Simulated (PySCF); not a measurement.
# Single-point calculation, with input and output: CmN2H2 (charge −1)

CmN2H2, charge −1, multiplicity 8, computed with UKS PBE0, Cm Stuttgart RSC 1997 with ECP60, N def2-SVP, H def2-SVP; non-relativistic Hamiltonian with a scalar-relativistic core potential; density fitting (PySCF 2.14.0).

It belongs to a series of runs on one base structure; here: finer grid at the relaxed geometry.

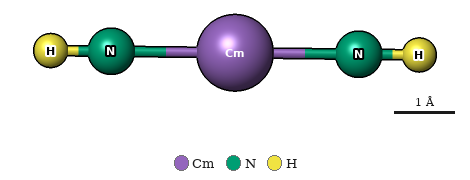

*The structure as given in the input (ball-and-stick view, seen on its broad side). Sticks mark near contacts.*

Bond lengths as drawn: Cm–N 2.10 Å and H–N 1.03 Å.

The input:
```python
mol = gto.M(atom='''
Cm     0.00000    -0.00000     0.00000
N      0.00000    -0.00000     2.09919
H     -0.00000     0.00000     3.12627
N     -0.00000     0.00000    -2.09919
H      0.00000     0.00000    -3.12627''',
    basis={'Cm': 'Stuttgart RSC 1997', 'N': 'def2-SVP', 'H': 'def2-SVP'},
    ecp={'Cm': 'Stuttgart RSC 1997'},
    charge=-1, spin=7)
mf = dft.UKS(mol, xc='PBE0')
mf.grids.atom_grid = (75, 302)  # f atoms: at least (60, 302), unpruned
mf = mf.density_fit()  # Cm AutoAux, N def2-universal-JKFIT, H def2-universal-JKFIT
mf.conv_tol = 1e-09; mf.max_cycle = 55
mf.kernel(dm0)
```

The script is an equivalent of the set-up of the self-consistent field. The run itself was carried out by a driver, which started from the orbitals of the step before it where there was one and computed the further properties.

Hardware: 4 threads of Arm Neoverse V1, 24 GiB of memory available, shared host.

Launch command:
```bash
OMP_NUM_THREADS=4 python <driver script>
```

Log:
```
init E= -749.435963090133
  HOMO = 0.0137044631572  LUMO = 0.058159072658  gap/eV = 1.20967
cycle= 1 E= -749.435962002924  delta_E= 1.09e-06  |g|= 0.00225  |ddm|= 0.00995
  HOMO = 0.012261388524  LUMO = 0.0577117615167  gap/eV = 1.23677
cycle= 2 E= -749.435937246463  delta_E= 2.48e-05  |g|= 0.00692  |ddm|= 0.0142
  HOMO = 0.0130860389156  LUMO = 0.0578672214388  gap/eV = 1.21856
cycle= 3 E= -749.435965315239  delta_E= -2.81e-05  |g|= 0.000698  |ddm|= 0.01
  HOMO = 0.0131247990123  LUMO = 0.057883842256  gap/eV = 1.21796
cycle= 4 E= -749.435965509036  delta_E= -1.94e-07  |g|= 0.00014  |ddm|= 0.00143
  HOMO = 0.0131717904285  LUMO = 0.0578936213031  gap/eV = 1.21694
cycle= 5 E= -749.435965551734  delta_E= -4.27e-08  |g|= 0.000146  |ddm|= 0.00101
  HOMO = 0.0131592088917  LUMO = 0.0578816563284  gap/eV = 1.21696
cycle= 6 E= -749.435965577942  delta_E= -2.62e-08  |g|= 0.000123  |ddm|= 0.000465
  HOMO = 0.0131546582264  LUMO = 0.0578742630317  gap/eV = 1.21688
cycle= 7 E= -749.435965592888  delta_E= -1.49e-08  |g|= 6.25e-05  |ddm|= 0.000356
  HOMO = 0.0131438286793  LUMO = 0.0578673151072  gap/eV = 1.21699
cycle= 8 E= -749.435965597286  delta_E= -4.4e-09  |g|= 2e-05  |ddm|= 0.000295
  HOMO = 0.013148792578  LUMO = 0.0578701059141  gap/eV = 1.21693
cycle= 9 E= -749.435965597624  delta_E= -3.38e-10  |g|= 3.71e-06  |ddm|= 4.48e-05
  HOMO = 0.0131507701115  LUMO = 0.0578706280741  gap/eV = 1.21689
Extra cycle  E= -749.435965597567  delta_E= 5.78e-11  |g|= 1.1e-05  |ddm|= 1.94e-05
converged SCF energy = -749.435965597567  <S^2> = 15.818839  2S+1 = 8.0171914
```

Summary:

| quantity | value |
| --- | --- |
| outcome | converged |
| total energy | −749.435966 hartree |
| ⟨S²⟩ | 15.819 |
| largest force (length of the vector) | 0.001 eV/Å |
| wall time | 25 s (CPU time 99 s) |
| peak memory | 1.2 GiB |

Notes:

The highest filled orbital lies above zero: either the extra electron isn't bound at this level, or the self-interaction error of the functional lifts the level.
